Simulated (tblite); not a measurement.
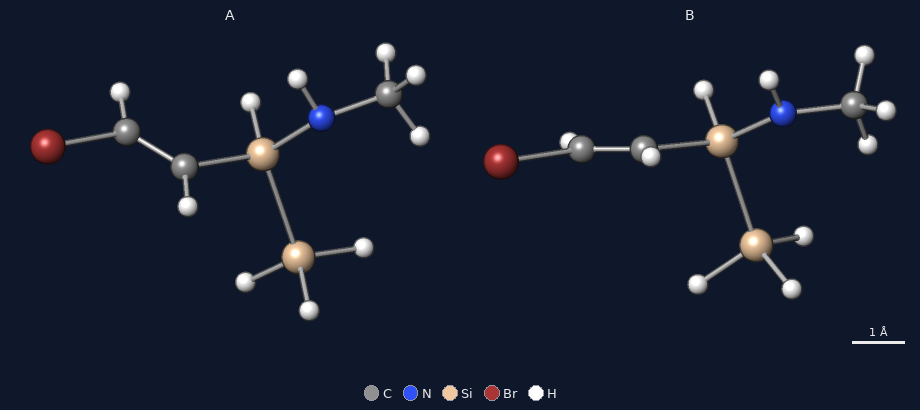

Two geometries of C3H10BrNSi2, drawn at one scale. One is the start of a relaxation, the other its converged end. Style: ball-and-stick. Shown at a tilt.

Method: GFN2-xTB geometry optimisation, gas phase (tblite). 

Question: Which of the two is the end point?

Answer: Structure B is the relaxed one. The largest move after the best rigid fit is that of an H atom, 1.13 Å. By element the largest moves are H 1.13 Å, C 0.42 Å, Br 0.37 Å, Si 0.26 Å, N 0.10 Å. Near-neighbour distances that change, for instance: C–Si 1.827 → 1.887 Å, Br–C 1.860 → 1.909 Å, H–Si 1.505 → 1.466 Å, Si–Si 2.345 → 2.315 Å. Among the angles between lasting bonds that change: Si–N–H 107.7° → 118.6°, N–Si–H 105.0° → 114.1°, N–Si–Si 114.3° → 108.7°. Among other motions, groups turn about C–Si by about 40°, Si–Si by about 20°. After 132 geometry steps the energy has fallen by 0.299 eV.

The GFN2-xTB geometry optimisation behind this (17 atoms in its input) took 0.77 s (wall time) on one thread of AMD EPYC 9R45, with a peak memory of 0.18 GiB. The host was shared with other jobs.
